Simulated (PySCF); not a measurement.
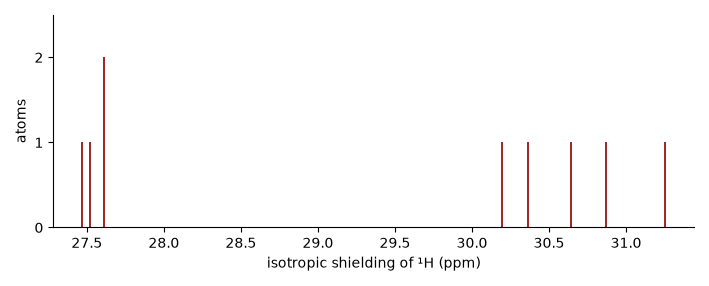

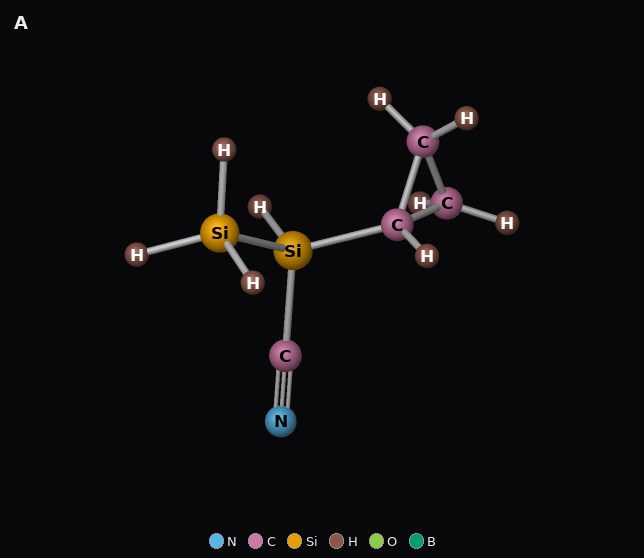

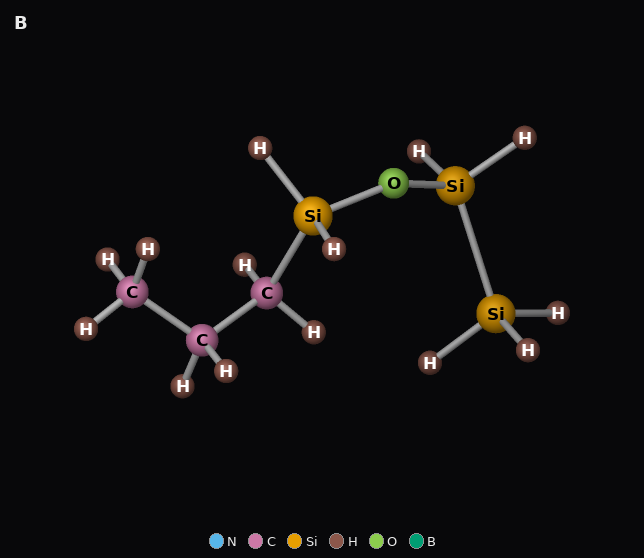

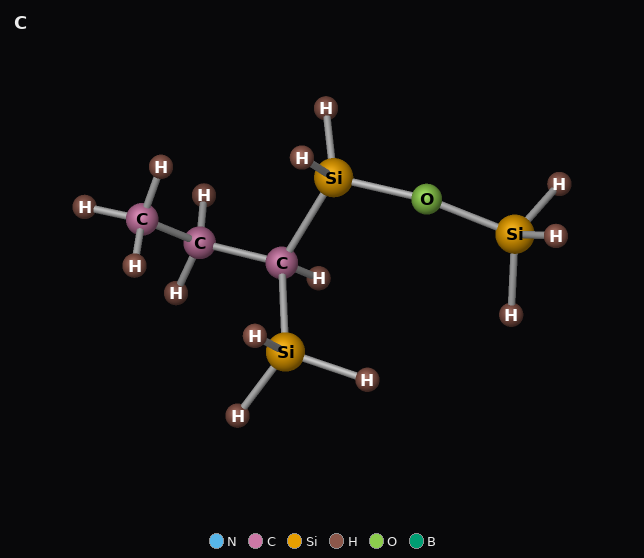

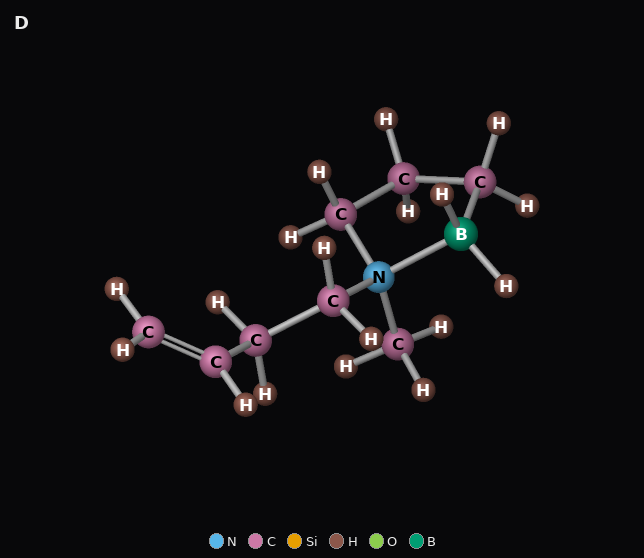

The sticks are computed shieldings of one of the molecules, for one fixed geometry (PBE0-D3(BJ)/def2-SVP) with near-equal lines merged to their mean. Low shielding means a high chemical shift. Method: GIAO PBE0/pcSseg-1 NMR shielding, non-relativistic, IEF-PCM dichloromethane (PySCF 2.14.0).

### Match the spectrum to a structure.

A, `N#C[Si@@H]([SiH3])C1CC1`. Its 9 H atoms give lines at 27.47, 27.52, 27.61 (2 atoms), 30.20, 30.36, 30.64, 30.87, 31.25 ppm.

Timing: 4 timed runs behind this (PBE0/pcSseg-1 NMR shielding; inputs of 16 to 28 atoms) took 26 to 63 s of wall time each, on one thread of Arm Neoverse V1 or Arm Neoverse V2. The hosts were shared, so the times are rough.
